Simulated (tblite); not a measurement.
**Geometry relaxation, with input and output: C$_{4}$H$_{9}$ClOSi (part 1 of 2)**

System: C$_{4}$H$_{9}$ClOSi.
Method: GFN2-xTB geometry optimisation, gas phase (tblite 0.8.0).

It belongs to a series of runs on one base structure; here: constitutional isomer.

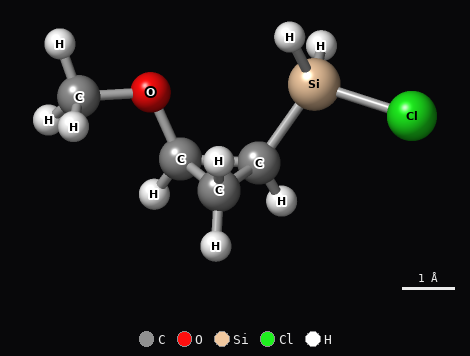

*The structure as given in the input (ball-and-stick view, seen on its broad side).*

Bond lengths as drawn: Cl–Si 2.05 Å, C–C 1.51 to 1.52 Å, C–H 1.08 to 1.09 Å, C–O 1.43 to 1.44 Å, C–Si 1.86 Å and H–Si 1.49 Å.

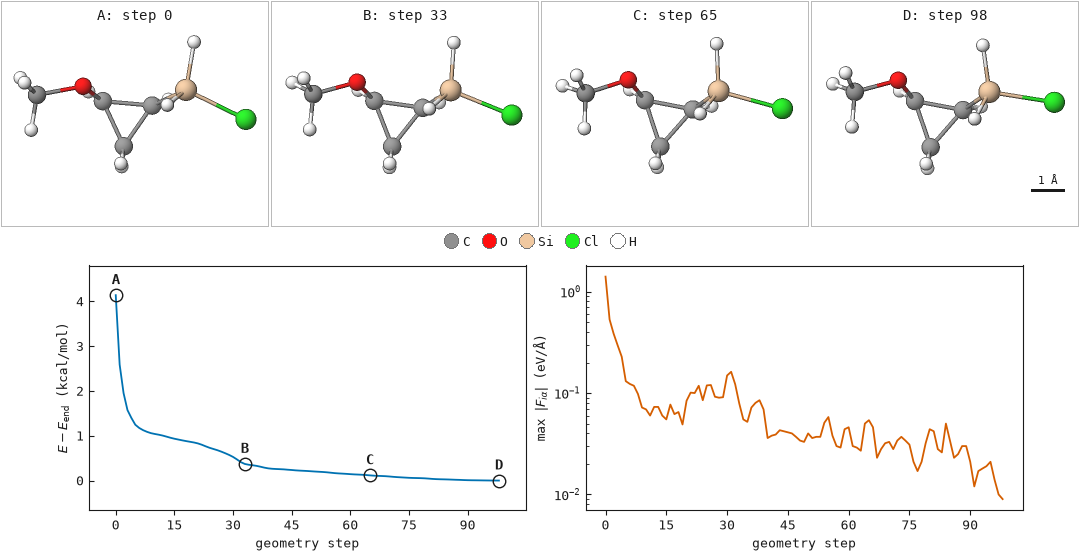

*Frames of the relaxation (ball-and-stick view, seen at a tilt) above the curves, on which the letters mark them (steps are counted from 0).*

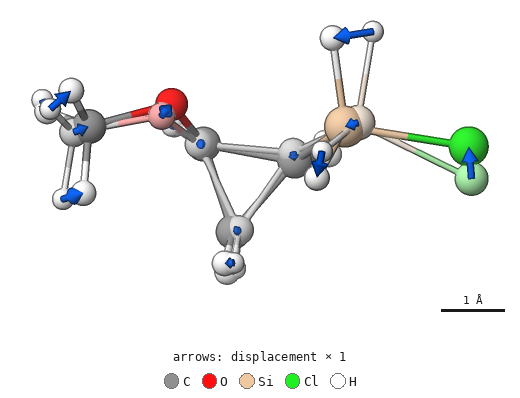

*Start (faint) and end (solid) with the displacements as blue arrows, at true length (ball-and-stick view, seen at a tilt). The two geometries are laid on each other by the best rigid fit.*

Over 98 geometry steps the energy falls by 4.14 kcal/mol. Largest force component: 1.4 eV/Å at the start, 0.009 eV/Å at the end. The atom that moves furthest after the best rigid fit is H15 (0.71 Å). By element the largest moves are H 0.71 Å, Cl 0.53 Å, O 0.32 Å, C 0.26 Å, Si 0.23 Å. Distances before and after: O2–C3 1.430 → 1.394 Å, Si6–H15 1.486 → 1.458 Å, C3–C4 1.522 → 1.496 Å, C1–O2 1.436 → 1.410 Å. Among the angles that change: C3–C5–Si6 122.1° → 113.5°, Si6–C5–H14 112.8° → 118.7°, C5–C3–H11 115.4° → 120.5°. (Atoms are counted from 1 in the order of the input.)

The input and output of the run follow.

### Input
```
{"job": {"kind": "relax", "xc": "GFN2-xTB", "basis": "xTB"}, "charge": 0, "multiplicity": 1}
C      2.392200     0.015100     0.553700
O      0.959800     0.084500     0.623200
C      0.324100    -0.794300    -0.308700
C     -0.083200    -0.149700    -1.626100
C     -1.136200    -0.535300    -0.602200
Si    -2.096200     0.805800     0.263900
Cl    -3.774300     1.211400    -0.839500
H      2.737600    -0.987400     0.794700
H      2.727400     0.306500    -0.442800
H      2.796900     0.713500     1.290700
H      0.625100    -1.833900    -0.333800
H     -0.005600    -0.763200    -2.514100
H      0.171500     0.886300    -1.762700
H     -1.741900    -1.401700    -0.832200
H     -2.560700     0.364900     1.604800
H     -1.344200     2.086500     0.378000
```

The first line tells a small driver script what to run in tblite; the rest is the geometry in Å.

Launch command:
```bash
OMP_NUM_THREADS=1 python <driver script> task.json out
```

### Output
```
step      E/eV     max force
  0    -639.71888    1.496
  1    -639.78612    0.605
  2    -639.81371    0.448
  3    -639.83013    0.303
  4    -639.83773    0.229
  5    -639.84430    0.145
  6    -639.84743    0.127
  7    -639.84958    0.119
  8    -639.85120    0.098
  9    -639.85246    0.082
 10    -639.85327    0.079
 11    -639.85397    0.063
 12    -639.85480    0.080
 13    -639.85585    0.095
 14    -639.85693    0.075
 15    -639.85786    0.069
 16    -639.85865    0.078
 17    -639.85943    0.063
 18    -639.86016    0.068
 19    -639.86082    0.062
 20    -639.86150    0.084
 21    -639.86239    0.101
 22    -639.86367    0.104
 23    -639.86521    0.125
 24    -639.86664    0.093
 25    -639.86782    0.121
 26    -639.86898    0.121
 27    -639.87036    0.099
 28    -639.87190    0.106
 29    -639.87356    0.115
 30    -639.87548    0.156
 31    -639.87790    0.169
 32    -639.88052    0.148
 33    -639.88227    0.088
 34    -639.88304    0.065
 35    -639.88354    0.060
 36    -639.88413    0.087
 37    -639.88495    0.101
 38    -639.88585    0.098
 39    -639.88655    0.084
 40    -639.88695    0.045
 41    -639.88717    0.039
 42    -639.88734    0.041
 43    -639.88753    0.046
 44    -639.88786    0.045
 45    -639.88814    0.057
 46    -639.88848    0.050
 47    -639.88872    0.039
 48    -639.88891    0.037
 49    -639.88911    0.039
 50    -639.88937    0.046
 51    -639.88963    0.046
 52    -639.88985    0.046
 53    -639.89007    0.041
 54    -639.89037    0.062
 55    -639.89077    0.069
 56    -639.89116    0.044
 57    -639.89144    0.032
 58    -639.89165    0.032
 59    -639.89188    0.052
 60    -639.89216    0.054
 61    -639.89239    0.032
 62    -639.89256    0.030
 63    -639.89274    0.028
 64    -639.89300    0.054
 65    -639.89334    0.061
 66    -639.89362    0.052
 67    -639.89382    0.025
 68    -639.89395    0.034
 69    -639.89413    0.042
 70    -639.89442    0.047
 71    -639.89476    0.042
 72    -639.89504    0.048
 73    -639.89526    0.049
 74    -639.89548    0.040
 75    -639.89570    0.034
 76    -639.89584    0.025
 77    -639.89593    0.019
 78    -639.89603    0.026
 79    -639.89619    0.040
 80    -639.89646    0.050
 81    -639.89677    0.045
 82    -639.89698    0.032
 83    -639.89711    0.028
 84    -639.89720    0.050
 85    -639.89731    0.034
 86    -639.89745    0.024
 87    -639.89760    0.026
 88    -639.89771    0.031
 89    -639.89788    0.034
 90    -639.89800    0.024
 91    -639.89807    0.016
 92    -639.89811    0.018
 93    -639.89816    0.018
 94    -639.89822    0.023
 95    -639.89827    0.023
 96    -639.89832    0.015
 97    -639.89834    0.011
 98    -639.89836    0.009
```

### Trajectory as extended XYZ (Å, eV, eV/Å), 30 of the 99 frames kept, from step=0 to step=98
```
16
Properties=species:S:1:pos:R:3:forces:R:3 step=0 energy=-639.71888
C     2.3922    0.0151    0.5537   -0.7740   0.2730   0.0410
O     0.9598    0.0845    0.6232    0.2220  -1.0720  -0.3360
C     0.3241   -0.7943   -0.3087   -0.4430   1.4070  -0.2520
C    -0.0832   -0.1497   -1.6261    0.0650  -0.9730   0.4280
C    -1.1362   -0.5353   -0.6022    0.5570   0.2480  -0.1490
Si   -2.0962    0.8058    0.2639   -0.2040   0.8760   0.6400
Cl   -3.7743    1.2114   -0.8395    0.3170  -0.1190   0.1630
H     2.7376   -0.9874    0.7947    0.0630  -0.1910  -0.0420
H     2.7274    0.3065   -0.4428    0.1090  -0.0480  -0.0760
H     2.7969    0.7135    1.2907   -0.2450  -0.0520  -0.0890
H     0.6251   -1.8339   -0.3338    0.3680   0.0760   0.2590
H    -0.0056   -0.7632   -2.5141   -0.0020   0.1320  -0.0470
H     0.1715    0.8863   -1.7627   -0.0860   0.0570   0.0420
H    -1.7419   -1.4017   -0.8322    0.1810  -0.2100  -0.1020
H    -2.5607    0.3649    1.6048    0.1240   0.0640  -0.3850
H    -1.3442    2.0865    0.3780   -0.2520  -0.4680  -0.0940
16
Properties=species:S:1:pos:R:3:forces:R:3 step=3 energy=-639.83013
C     2.3684    0.0143    0.5491    0.0870  -0.1160  -0.0370
O     0.9600    0.0449    0.6221   -0.1160   0.0460   0.2280
C     0.3195   -0.7671   -0.3164   -0.0860  -0.0940   0.0230
C    -0.0748   -0.1683   -1.6236   -0.0840   0.0430  -0.1000
C    -1.1350   -0.5173   -0.6016    0.0090   0.0570  -0.0300
Si   -2.1034    0.8372    0.2860    0.0310  -0.1470  -0.1070
Cl   -3.7564    1.2050   -0.8300    0.0670  -0.0220   0.0370
H     2.7394   -0.9902    0.7892    0.0320  -0.0150  -0.0820
H     2.7314    0.3032   -0.4442   -0.0480  -0.0340  -0.0120
H     2.7764    0.7114    1.2857   -0.2950  -0.0340  -0.0600
H     0.6413   -1.8104   -0.3180    0.1300   0.0900   0.1090
H    -0.0045   -0.7609   -2.5208    0.0120  -0.0320  -0.0790
H     0.1623    0.8760   -1.7601   -0.0450   0.0100  -0.0320
H    -1.7241   -1.4062   -0.8335    0.2090   0.0950   0.0640
H    -2.5553    0.3670    1.5888   -0.0150  -0.0370   0.0740
H    -1.3527    2.0704    0.3739    0.1120   0.1890   0.0030
16
Properties=species:S:1:pos:R:3:forces:R:3 step=7 energy=-639.84958
C     2.3596    0.0028    0.5447   -0.0470   0.0120   0.0230
O     0.9506    0.0358    0.6397   -0.0080   0.0130  -0.0620
C     0.3136   -0.7632   -0.3121    0.0650  -0.0030  -0.0290
C    -0.0775   -0.1679   -1.6314    0.0900   0.0180   0.0280
C    -1.1307   -0.5081   -0.6062    0.0030  -0.0450   0.0180
Si   -2.0949    0.8380    0.2866    0.0580   0.0630   0.0560
Cl   -3.7461    1.2010   -0.8252    0.0040   0.0000  -0.0050
H     2.7450   -0.9974    0.7770   -0.0190  -0.0120  -0.0290
H     2.7212    0.2974   -0.4476   -0.1180  -0.0140  -0.0080
H     2.7353    0.7092    1.2811   -0.0260   0.0140   0.0440
H     0.6615   -1.7964   -0.3004   -0.0070  -0.0120  -0.0020
H    -0.0031   -0.7634   -2.5304    0.0050   0.0200   0.0480
H     0.1544    0.8770   -1.7666   -0.0030   0.0280  -0.0610
H    -1.6987   -1.4033   -0.8271   -0.0470  -0.0800  -0.0020
H    -2.5538    0.3630    1.5918    0.0430   0.0030  -0.0200
H    -1.3439    2.0842    0.3728    0.0070  -0.0050   0.0020
16
Properties=species:S:1:pos:R:3:forces:R:3 step=10 energy=-639.85327
C     2.3529    0.0017    0.5466   -0.0050   0.0220   0.0010
O     0.9464    0.0376    0.6388   -0.0380  -0.0220   0.0300
C     0.3178   -0.7632   -0.3133   -0.0100  -0.0270  -0.0220
C    -0.0707   -0.1653   -1.6302   -0.0230  -0.0030  -0.0060
C    -1.1274   -0.5123   -0.6063   -0.0160   0.0030   0.0120
Si   -2.0848    0.8415    0.2900   -0.0060  -0.0190  -0.0260
Cl   -3.7429    1.2002   -0.8244    0.0690  -0.0070   0.0380
H     2.7435   -1.0006    0.7704   -0.0590   0.0430   0.0030
H     2.7031    0.2948   -0.4498   -0.0430   0.0250   0.0020
H     2.7215    0.7099    1.2853    0.0300  -0.0140   0.0100
H     0.6663   -1.7969   -0.2971    0.0020   0.0120  -0.0280
H    -0.0016   -0.7622   -2.5274    0.0280  -0.0040   0.0050
H     0.1527    0.8819   -1.7761   -0.0020  -0.0360   0.0000
H    -1.6975   -1.4103   -0.8251    0.0080   0.0190  -0.0040
H    -2.5481    0.3620    1.5922    0.0500   0.0150  -0.0160
H    -1.3388    2.0901    0.3732    0.0150  -0.0060   0.0020
16
Properties=species:S:1:pos:R:3:forces:R:3 step=14 energy=-639.85693
C     2.3385    0.0083    0.5493   -0.0460   0.0030   0.0030
O     0.9321    0.0327    0.6464   -0.0080   0.0050   0.0300
C     0.3180   -0.7665   -0.3162   -0.0340   0.0290   0.0580
C    -0.0707   -0.1659   -1.6307    0.0020  -0.0340  -0.0160
C    -1.1260   -0.5172   -0.6066    0.0120  -0.0110  -0.0570
Si   -2.0702    0.8419    0.2890    0.0590   0.0040   0.0310
Cl   -3.7232    1.1985   -0.8156   -0.0560   0.0230  -0.0440
H     2.7258   -0.9943    0.7648    0.0130  -0.0270   0.0070
H     2.6719    0.3020   -0.4517    0.0220   0.0600   0.0150
H     2.7160    0.7076    1.2921   -0.0050   0.0150  -0.0260
H     0.6726   -1.7971   -0.3036    0.0080  -0.0170  -0.0260
H     0.0080   -0.7643   -2.5245    0.0030  -0.0440  -0.0370
H     0.1506    0.8790   -1.7853    0.0000   0.0160   0.0360
H    -1.6960   -1.4136   -0.8250   -0.0300  -0.0050  -0.0210
H    -2.5264    0.3647    1.5903    0.0280  -0.0080   0.0550
H    -1.3288    2.0930    0.3739    0.0330  -0.0100  -0.0060
16
Properties=species:S:1:pos:R:3:forces:R:3 step=17 energy=-639.85943
C     2.3246    0.0131    0.5515    0.0290  -0.0150   0.0060
O     0.9195    0.0298    0.6564   -0.0060  -0.0090  -0.0360
C     0.3137   -0.7683   -0.3126    0.0120  -0.0330  -0.0510
C    -0.0697   -0.1701   -1.6336    0.0620  -0.0010   0.0090
C    -1.1259   -0.5217   -0.6136   -0.0460  -0.0030   0.0000
Si   -2.0548    0.8414    0.2908   -0.0570   0.0140   0.0090
Cl   -3.7146    1.2005   -0.8138    0.0040   0.0140   0.0080
H     2.7139   -0.9914    0.7615    0.0210   0.0120  -0.0250
H     2.6528    0.3162   -0.4498    0.0030   0.0220   0.0390
H     2.7120    0.7080    1.2933   -0.0410   0.0240  -0.0010
H     0.6773   -1.7977   -0.3120   -0.0170   0.0310   0.0250
H     0.0159   -0.7718   -2.5269    0.0050   0.0000   0.0220
H     0.1489    0.8768   -1.7861   -0.0060  -0.0260   0.0150
H    -1.6993   -1.4157   -0.8284   -0.0390  -0.0210  -0.0340
H    -2.5058    0.3660    1.5965    0.0350   0.0010   0.0220
H    -1.3160    2.0939    0.3735    0.0410  -0.0110  -0.0110
16
Properties=species:S:1:pos:R:3:forces:R:3 step=20 energy=-639.86150
C     2.3149    0.0160    0.5543    0.0000   0.0240  -0.0040
O     0.9091    0.0257    0.6594    0.0110  -0.0070  -0.0230
C     0.3100   -0.7719   -0.3143   -0.0160  -0.0110   0.0070
C    -0.0635   -0.1752   -1.6348   -0.0840   0.0080   0.0020
C    -1.1303   -0.5261   -0.6210    0.0100  -0.0010   0.0130
Si   -2.0482    0.8428    0.2936   -0.0020  -0.0240  -0.0350
Cl   -3.7083    1.2050   -0.8115    0.0120   0.0170   0.0370
H     2.7084   -0.9883    0.7552    0.0300   0.0210  -0.0170
H     2.6386    0.3321   -0.4431    0.0170  -0.0010  -0.0150
H     2.7015    0.7120    1.2946   -0.0480   0.0050   0.0480
H     0.6793   -1.7966   -0.3150   -0.0120  -0.0530   0.0360
H     0.0236   -0.7787   -2.5265    0.0170   0.0130   0.0130
H     0.1473    0.8726   -1.7843    0.0220   0.0010  -0.0120
H    -1.7077   -1.4196   -0.8369    0.0080   0.0360  -0.0250
H    -2.4832    0.3673    1.6059    0.0240   0.0140  -0.0090
H    -1.2991    2.0919    0.3711    0.0100  -0.0400  -0.0150
16
Properties=species:S:1:pos:R:3:forces:R:3 step=24 energy=-639.86664
C     2.2890    0.0323    0.5592   -0.0280   0.0260  -0.0240
O     0.8831    0.0122    0.6609   -0.0090  -0.0140   0.0430
C     0.2968   -0.7891   -0.3179    0.0070  -0.0020   0.0380
C    -0.0688   -0.1854   -1.6376    0.0710  -0.0190  -0.0050
C    -1.1406   -0.5391   -0.6348    0.0300  -0.0120  -0.0100
Si   -2.0278    0.8387    0.2926    0.0850  -0.0060   0.0380
Cl   -3.6892    1.2244   -0.7913   -0.0550   0.0260   0.0310
H     2.7043   -0.9692    0.7320    0.0150   0.0520   0.0270
H     2.6059    0.3757   -0.4308    0.0310   0.0260  -0.0270
H     2.6537    0.7231    1.3166   -0.0220  -0.0430   0.0210
H     0.6772   -1.8109   -0.3102   -0.0570  -0.0270  -0.0140
H     0.0483   -0.7922   -2.5220   -0.0610   0.0040  -0.0560
H     0.1506    0.8608   -1.7847    0.0160   0.0080  -0.0070
H    -1.7283   -1.4196   -0.8689    0.0110  -0.0130   0.0120
H    -2.4123    0.3765    1.6257   -0.0260   0.0100  -0.0370
H    -1.2493    2.0706    0.3579   -0.0090  -0.0180  -0.0300
16
Properties=species:S:1:pos:R:3:forces:R:3 step=27 energy=-639.87036
C     2.2709    0.0470    0.5589    0.0320  -0.0110   0.0240
O     0.8666    0.0010    0.6665    0.0020  -0.0410  -0.0240
C     0.2893   -0.8019   -0.3158    0.0280  -0.0350  -0.0650
C    -0.0640   -0.1944   -1.6398    0.0740  -0.0150   0.0000
C    -1.1428   -0.5483   -0.6449   -0.0110   0.0180  -0.0270
Si   -2.0060    0.8336    0.2939   -0.0740   0.0140  -0.0470
Cl   -3.6847    1.2412   -0.7704    0.0370  -0.0040   0.0920
H     2.7060   -0.9478    0.7215   -0.0040   0.0200   0.0040
H     2.5920    0.4075   -0.4264   -0.0470   0.0330   0.0560
H     2.6197    0.7243    1.3351    0.0130   0.0190  -0.0120
H     0.6652   -1.8261   -0.3078   -0.0320   0.0080  -0.0050
H     0.0538   -0.7990   -2.5272   -0.0500   0.0160  -0.0090
H     0.1568    0.8533   -1.7856    0.0180  -0.0470   0.0090
H    -1.7391   -1.4199   -0.8881    0.0250  -0.0310   0.0240
H    -2.3729    0.3840    1.6328   -0.0480  -0.0180   0.0080
H    -1.2183    2.0544    0.3439    0.0390   0.0730  -0.0290
16
Properties=species:S:1:pos:R:3:forces:R:3 step=30 energy=-639.87548
C     2.2431    0.0685    0.5638    0.0000  -0.0190   0.0600
O     0.8405   -0.0245    0.6724    0.0320  -0.0170  -0.0390
C     0.2820   -0.8249   -0.3215   -0.0170  -0.0080  -0.0180
C    -0.0467   -0.2119   -1.6447   -0.1490  -0.0030  -0.0470
C    -1.1454   -0.5596   -0.6655    0.0040   0.0290   0.0080
Si   -1.9770    0.8311    0.2916    0.0370   0.0370   0.0140
Cl   -3.6719    1.2662   -0.7225   -0.0370   0.0080   0.0370
H     2.7065   -0.9137    0.7051    0.0320  -0.0630  -0.0140
H     2.5564    0.4631   -0.4108   -0.0710   0.0360   0.0690
H     2.5684    0.7298    1.3622    0.0310   0.0780  -0.0110
H     0.6443   -1.8504   -0.3060    0.0400  -0.0720  -0.0120
H     0.0547   -0.8079   -2.5384    0.0240  -0.0300  -0.0190
H     0.1701    0.8356   -1.7871    0.0690  -0.0040   0.0160
H    -1.7490   -1.4266   -0.9121    0.0480   0.0240   0.0120
H    -2.3188    0.3926    1.6430   -0.0290  -0.0100  -0.0300
H    -1.1647    2.0418    0.3171   -0.0150   0.0140  -0.0260
16
Properties=species:S:1:pos:R:3:forces:R:3 step=34 energy=-639.88304
C     2.1994    0.0985    0.5824   -0.0080  -0.0100  -0.0100
O     0.8029   -0.0699    0.6766   -0.0080  -0.0150   0.0220
C     0.2696   -0.8661   -0.3368    0.0120   0.0010   0.0040
C    -0.0425   -0.2396   -1.6611    0.0240  -0.0010   0.0070
C    -1.1500   -0.5727   -0.6931    0.0050  -0.0130   0.0400
Si   -1.9235    0.8342    0.2906    0.0040   0.0080   0.0120
Cl   -3.6573    1.3073   -0.6363   -0.0370   0.0080   0.0020
H     2.7108   -0.8668    0.6770    0.0330   0.0230  -0.0040
H     2.4824    0.5588   -0.3708    0.0050  -0.0080   0.0000
H     2.4944    0.7508    1.4024   -0.0260  -0.0280  -0.0040
H     0.6181   -1.8987   -0.3098    0.0280   0.0320  -0.0490
H     0.0608   -0.8287   -2.5597    0.0150  -0.0280   0.0130
H     0.2058    0.8035   -1.7876    0.0340  -0.0130  -0.0120
H    -1.7573   -1.4326   -0.9467   -0.0550   0.0330   0.0030
H    -2.2375    0.4044    1.6507    0.0110  -0.0050  -0.0130
H    -1.0836    2.0268    0.2689   -0.0350   0.0150  -0.0120
16
Properties=species:S:1:pos:R:3:forces:R:3 step=37 energy=-639.88495
C     2.1912    0.1011    0.5844    0.0220   0.0090   0.0000
O     0.7970   -0.0798    0.6805    0.0210  -0.0310  -0.0040
C     0.2685   -0.8720   -0.3382   -0.0060  -0.0150  -0.0030
C    -0.0415   -0.2442   -1.6625    0.0370  -0.0070   0.0270
C    -1.1499   -0.5759   -0.6915   -0.0060   0.0320  -0.0640
Si   -1.9151    0.8364    0.2920   -0.0800  -0.0060  -0.0620
Cl   -3.6616    1.3146   -0.6229    0.0460  -0.0200   0.0380
H     2.7175   -0.8572    0.6716   -0.0010   0.0140  -0.0020
H     2.4708    0.5724   -0.3640   -0.0090  -0.0070  -0.0180
H     2.4795    0.7506    1.4079   -0.0090  -0.0090   0.0260
H     0.6211   -1.9022   -0.3197    0.0250  -0.0110  -0.0170
H     0.0658   -0.8377   -2.5597   -0.0090   0.0060   0.0540
H     0.2181    0.7965   -1.7895   -0.0060  -0.0190  -0.0170
H    -1.7681   -1.4264   -0.9513   -0.0210   0.0210   0.0160
H    -2.2227    0.4051    1.6501    0.0020  -0.0100   0.0360
H    -1.0780    2.0276    0.2594   -0.0070   0.0520  -0.0090
16
Properties=species:S:1:pos:R:3:forces:R:3 step=41 energy=-639.88717
C     2.1708    0.1144    0.5909    0.0030  -0.0060   0.0000
O     0.7824   -0.1098    0.6879    0.0200  -0.0110   0.0010
C     0.2634   -0.8926   -0.3426   -0.0040   0.0000   0.0030
C    -0.0317   -0.2574   -1.6650    0.0050   0.0050  -0.0060
C    -1.1510   -0.5785   -0.7052    0.0030   0.0150   0.0030
Si   -1.8959    0.8398    0.2878    0.0270   0.0020   0.0280
Cl   -3.6574    1.3314   -0.5782   -0.0150  -0.0140  -0.0110
H     2.7259   -0.8290    0.6567   -0.0030   0.0080  -0.0030
H     2.4331    0.6127   -0.3494   -0.0110  -0.0040   0.0160
H     2.4380    0.7525    1.4308    0.0090  -0.0050  -0.0080
H     0.6210   -1.9214   -0.3352   -0.0260  -0.0150   0.0150
H     0.0726   -0.8546   -2.5581    0.0090  -0.0220  -0.0050
H     0.2411    0.7783   -1.7967   -0.0140   0.0200  -0.0020
H    -1.7860   -1.4169   -0.9641    0.0120   0.0160  -0.0200
H    -2.1802    0.4090    1.6540    0.0230   0.0120  -0.0090
H    -1.0537    2.0311    0.2332   -0.0380  -0.0010  -0.0020
```

The GFN2-xTB geometry optimisation behind this (16 atoms in its input) took 1.2 s of wall time on one thread of Arm Neoverse N1, with a peak memory of 0.18 GiB. The host was shared with other jobs, which can slow a run.
